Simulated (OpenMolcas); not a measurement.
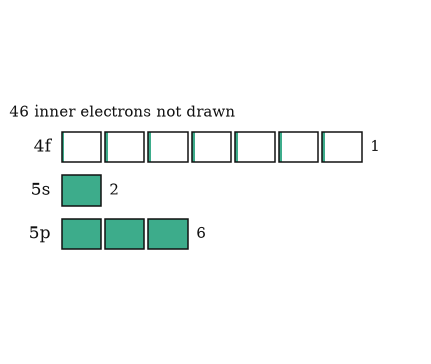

The outer shells of the leading configuration of the lowest level: a box for each of the 2l + 1 orbitals, shaded by the share of the shell that is filled, with the electron count at the right.

**Multiconfigurational calculation for Ce³⁺ complex**

- system: Ce³⁺ with 2 ligands (F; linear, 2.06 Å), with no charges around it.
- method: state-averaged CASSCF, active space 1 electron in the shell 4f, basis ANO-RCC-VTZP on the metal and ANO-RCC-VDZP on the ligands, DKH2 scalar Hamiltonian, spin-orbit coupling by RASSI with atomic mean-field integrals (OpenMolcas)

### Results in brief

- outcome: converged
- energy of the lowest spin-free term: −9052.43779 hartree
- energy of the lowest spin-orbit level: −9052.44346 hartree
- largest spread among components of a term: 0.0 cm⁻¹
- hardware: 1 thread of Intel Xeon @ 2.50GHz (Skylake/Cascade Lake), 16 GiB of memory available, shared host
- wall time: 13 s
- peak memory: 0.65 GiB

### Notes

Caveats: distances are set from ionic radii, not optimised.

### The input
```
&GATEWAY
Coord
3

Ce 0.0 0.0 0.0
F 0.000000 0.000000 2.060000
F 0.000000 0.000000 -2.060000
Basis=Ce.ANO-RCC-VTZP,F.ANO-RCC-VDZP
Group=XYZ
NoMove
AngMom=0.0 0.0 0.0
AMFI
RICD
&SEWARD
&RASSCF
FileOrb=start.orb
Symmetry=2
Spin=2
nActEl=1 0 0
Inactive=20 17
Ras2=0 7
CIRoot=7 7 1
SDav=7
CIMx=300
Iter=150 100
PrWF=0.3
OrbListing=Nothing
MaxOrb=0
LevShft=1.0
>>> COPY $Project.JobIph JOB001
&RASSI
NrOfJobIphs=1 7
1 2 3 4 5 6 7
IphNames
JOB001
EJob
SpinOrbit
DIPRint=1.0
SOCoupling=1000.0
Subsets=2
Property=9
'ANGMOM' 1 'ANGMOM' 2 'ANGMOM' 3 'MLTPL  1' 1 'MLTPL  1' 2 'MLTPL  1' 3
'AMFI' 1 'AMFI' 2 'AMFI' 3
SOProperty=3
'ANGMOM' 1 'ANGMOM' 2 'ANGMOM' 3
```

The file start.orb holds starting orbitals from an earlier step. A driver script formed the levels outside the program, from RASSI's spin-orbit matrix and the active-space energies, averaged over the components of each term or state.

Command:
```bash
OMP_NUM_THREADS=1 MOLCAS_MEM=2457 MOLCAS_PROJECT=a pymolcas a.inp > a.log  # once for each step of the input, in one work folder
```

### Log (extracts)
```
--- SEWARD ---
Basis set label: CE.ANO-RCC...8S7P5D3F2G1H.

      Electronic valence basis set:
      ------------------
      Associated Effective Charge  58.000000 au
      Associated Actual Charge     58.000000 au
      Nuclear Model: Point charge

      Shell  nPrim  nBasis  Cartesian Spherical Contaminant
         s      25       8        X
         p      22       7        X
         d      15       5                 X
         f      11       3                 X
         g       4       2                 X
         h       2       1                 X
                  Relativistic Douglas-Kroll-Hess integrals:
                    - DKH order of Hamiltonian: 2
                    - DKH order of Properties : 0
                  Atomic mean-field integrals
--- RASSCF ---
Wave function specifications:
      -----------------------------

      Number of closed shell electrons          74
      Number of electrons in active shells       1
      Max number of holes in RAS1 space          0
      Max nr of electrons in RAS3 space          0
      Number of inactive orbitals               37
      Number of active orbitals                  7
      Number of secondary orbitals              88
      Spin quantum number                      0.5
      State symmetry                             2
Orbital specifications:
      -----------------------

      Symmetry species                           1   2
                                                ag  au
      Frozen orbitals                            0   0
      Inactive orbitals                         20  17
      Active orbitals                            0   7
      RAS1 orbitals                              0   0
      RAS2 orbitals                              0   7
      RAS3 orbitals                              0   0
      Secondary orbitals                        45  43
      Deleted orbitals                           0   0
      Number of basis functions                 65  67
      Number of CSFs                             7
      Number of root(s) required                 7
      Iter CI   SX   CI       RASSCF       Energy    max ROT     max BLB   max BLB  Level Ln srch  Step   QN
          iter iter root      energy       change     param      element    value   shift minimum  type update
 Nr of preliminary CI iterations:   1
      Total energies have been shifted. Add                -9000.00 au
        1   1   11    0   -51.98957081    0.00E+00  -8.07E-02   20  23 1  3.19E-01*  0.96   0.00    SX    NO
        2   1   10    0   -52.34712271   -3.58E-01*  4.34E-02   20  23 1  1.68E-01*  1.06   0.00    SX    NO
        3   1   10    0   -52.39542895   -4.83E-02* -2.73E-02   20  23 1  1.06E-01*  1.09   0.00    SX    NO
        4   1   10    0   -52.41370819   -1.83E-02*  1.77E-02   20  23 1  6.87E-02*  1.10   0.00    SX    NO
        5   1    9    0   -52.42150131   -7.79E-03*  2.40E-02   20  23 1  4.48E-02*  1.11   2.50    LS   YES
        6   1    9    0   -52.42695405   -5.45E-03* -1.01E-02   17  21 2  1.25E-02*  1.12   1.38    QN   YES
        7   1    9    0   -52.42795116   -9.97E-04* -3.91E-03   20  35 1 -9.06E-03*  1.12   1.33    QN   YES
        8   1    8    0   -52.42819532   -2.44E-04* -2.01E-03   20  35 1 -5.48E-03*  1.12   1.52    LS   YES
        9   1    8    0   -52.42822755   -3.22E-05* -1.19E-03   20  35 1 -3.65E-03*  1.12   1.01    QN   YES
       10   1    8    0   -52.42826932   -4.18E-05* -8.41E-04   20  35 1 -2.27E-03*  1.12   1.71    LS   YES
       11   1    8    0   -52.42827804   -8.72E-06*  5.81E-04   20  35 1 -1.29E-03*  1.12   1.00    QN   YES
       12   1    7    0   -52.42828338   -5.35E-06*  7.08E-04   20  35 1 -8.13E-04*  1.12   2.22    LS   YES
       13   1    7    0   -52.42828571   -2.32E-06*  1.33E-04   19  22 1  4.03E-04*  1.12   1.00    QN   YES
       14   1    7    0   -52.42828636   -6.51E-07*  1.41E-04   14  59 2 -2.23E-04*  1.12   2.06    LS   YES
       15   1    6    0   -52.42828659   -2.35E-07* -5.97E-05   20  23 1  2.28E-04*  1.12   1.00    QN   YES
       16   1    6    0   -52.42828669   -9.86E-08* -6.13E-05   20  23 1  1.18E-04*  1.12   1.55    QN   YES
       17   1    5    0   -52.42828673   -3.71E-08* -2.64E-05   14  59 2  3.95E-05   1.12   1.31    QN   YES
       18   1    5    0   -52.42828673   -6.85E-09   8.30E-06   12  28 2  1.64E-05   1.12   1.34    QN   YES
      Convergence after 18 iterations
       19   1    5    0   -52.42828674   -1.26E-09   8.30E-06   20  38 1  7.60E-06   1.12   1.34    QN   YES
      Natural orbitals and occupation numbers for root  1
      sym 2:   1.000000  -0.000000   0.000000   0.000000  -0.000000   0.000000  -0.000000
      Natural orbitals and occupation numbers for root  2
      sym 2:   0.000000   0.000000  -0.000000   0.000000  -0.000000   0.000000   1.000000
      Natural orbitals and occupation numbers for root  3
      sym 2:  -0.000000  -0.000000   0.000000   0.000000   0.000000   1.000000   0.000000
::    RASSCF root number  1 Total energy:  -9052.43779331
::    RASSCF root number  2 Total energy:  -9052.43779331
::    RASSCF root number  3 Total energy:  -9052.43336013
::    RASSCF root number  4 Total energy:  -9052.43336013
::    RASSCF root number  5 Total energy:  -9052.42338703
::    RASSCF root number  6 Total energy:  -9052.42338703
::    RASSCF root number  7 Total energy:  -9052.40892621
--- RASSI ---
SPIN-FREE ENERGIES:
  (Shifted by EMIN (a.u.) =      -9052.4377933087)

 SF State       Relative EMIN(au)   Rel lowest level(eV)    D:o, cm**(-1)      Abs_M

     1             0.0000000000        0.0000000000              0.0000         3.0
     2             0.0000000000        0.0000000000              0.0000         3.0
     3             0.0044331781        0.1206329209            972.9701         2.0
     4             0.0044331781        0.1206329209            972.9701         2.0
     5             0.0144062802        0.3920148551           3161.8130         1.0
     6             0.0144062802        0.3920148551           3161.8130         1.0
     7             0.0288670974        0.7855137372           6335.5956         0.0
     Dipole printing threshold changed to   1.00000000E+00
Eigenvalues of complex Hamiltonian:
   -----------------------------------
  (Shifted by EMIN (a.u.) =      -9052.4377933087)

 SO State       Relative EMIN(au)   Rel lowest level(eV)    D:o, cm**(-1)      Omega

     1            -0.0056688353        0.0000000000              0.0000         2.5
     2            -0.0056688353        0.0000000000              0.0000         2.5
     3            -0.0001271234        0.1507976644           1216.2652         1.5
     4            -0.0001271234        0.1507976644           1216.2652         1.5
     5             0.0045958415        0.2793160844           2252.8362         3.5
     6             0.0045958415        0.2793160844           2252.8362         3.5
     7             0.0085830580        0.3878137736           3127.9290         2.5
     8             0.0085830580        0.3878137736           3127.9290         2.5
     9             0.0110699371        0.4554852007           3673.7359         0.5
    10             0.0110699371        0.4554852007           3673.7359         0.5
    11             0.0174844011        0.6300316602           5081.5480         1.5
    12             0.0174844011        0.6300316602           5081.5480         1.5
    13             0.0306087350        0.9871629775           7962.0064         0.5
    14             0.0306087350        0.9871629775           7962.0064         0.5
Weights of the five most important spin-orbit-free states for each spin-orbit state.

 SO State  Total energy (au)           Spin-free states, spin, and weights
 -------------------------------------------------------------------------------------------------------
    1        -0.005669       2 0.5  0.4624    1 0.5  0.4624    3 0.5  0.0376    4 0.5  0.0376    5 0.5  0.0000
    2        -0.005669       2 0.5  0.4624    1 0.5  0.4624    3 0.5  0.0376    4 0.5  0.0376    5 0.5  0.0000
    3        -0.000127       4 0.5  0.4579    3 0.5  0.4579    5 0.5  0.0421    6 0.5  0.0421    1 0.5  0.0000
    4        -0.000127       4 0.5  0.4579    3 0.5  0.4579    5 0.5  0.0421    6 0.5  0.0421    1 0.5  0.0000
    5         0.004596       2 0.5  0.5000    1 0.5  0.5000    4 0.5  0.0000    3 0.5  0.0000    5 0.5  0.0000
    6         0.004596       2 0.5  0.5000    1 0.5  0.5000    4 0.5  0.0000    3 0.5  0.0000    5 0.5  0.0000
    7         0.008583       3 0.5  0.4624    4 0.5  0.4624    2 0.5  0.0376    1 0.5  0.0376    6 0.5  0.0000
    8         0.008583       3 0.5  0.4624    4 0.5  0.4624    2 0.5  0.0376    1 0.5  0.0376    6 0.5  0.0000
    9         0.011070       6 0.5  0.4554    5 0.5  0.4554    7 0.5  0.0891    4 0.5  0.0000    3 0.5  0.0000
   10         0.011070       6 0.5  0.4554    5 0.5  0.4554    7 0.5  0.0891    4 0.5  0.0000    3 0.5  0.0000
   11         0.017484       5 0.5  0.4579    6 0.5  0.4579    4 0.5  0.0421    3 0.5  0.0421    1 0.5  0.0000
   12         0.017484       5 0.5  0.4579    6 0.5  0.4579    4 0.5  0.0421    3 0.5  0.0421    1 0.5  0.0000
```

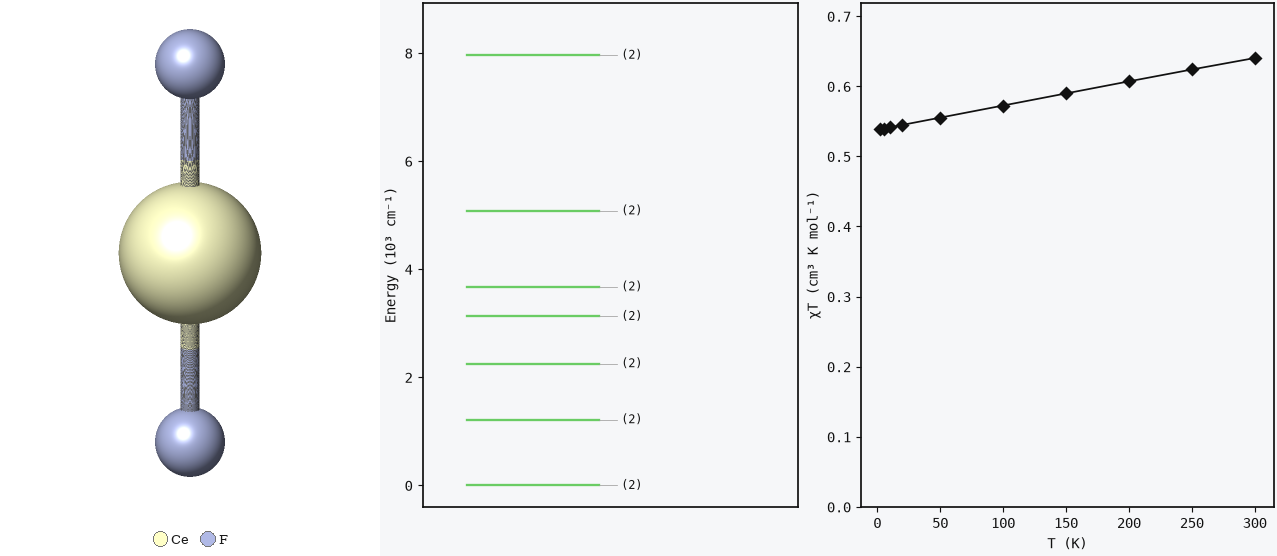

Ce³⁺ (4f) with 2 ligands, F⁻, at 2.06 Å (arrangement: linear, D∞h), and its levels and susceptibility. Labels give the representation in O, Td, D4 or D3 as the site allows (double group for half-integer spin) where it could be assigned and, in brackets, the degeneracy; spin-free states, where drawn, share the zero of the spin-orbit levels. Powder susceptibility by Van Vleck's formula. The ground level is a Kramers doublet, 100 % from states of spin multiplicity 2. Its principal g values are 0.00, 0.00 and 4.15, easy-axis. The next level lies at 1,220 cm⁻¹. χT is 0.539 cm³ K mol⁻¹ at 2 K and 0.640 at 300 K, an effective moment of 2.26 μB. The active orbitals hold 96 to 100 % metal character (Löwdin), and the Mulliken charge of the metal is +2.14.
